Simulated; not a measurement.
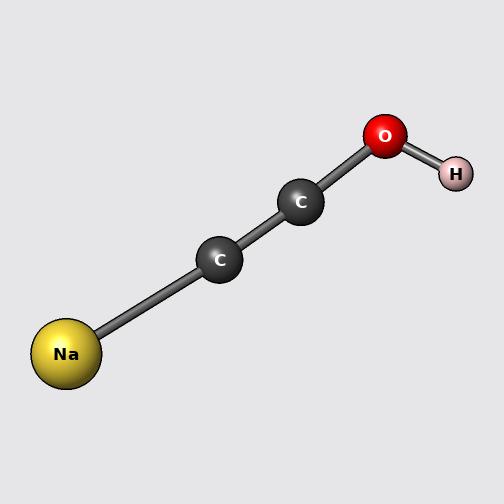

Simulated data, not a measurement (program: the program).

The picture shows a molecular structure as a ball-and-stick model.

Q: Which formula does it have?

A: C2HNaO, 5 atoms: 2 carbon, 1 hydrogen, 1 sodium and 1 oxygen.

Q: Count the bonded pairs by element.

A: 1 C–O, 1 C–Na, 1 C–C, 1 O–H. Sticks follow a distance rule.

The PBE0-D4/def2-TZVP run behind this (5 atoms in its input) took 5.5 s of wall time on 2 threads of AMD EPYC 9R45. The host was shared, and the program was a development build.
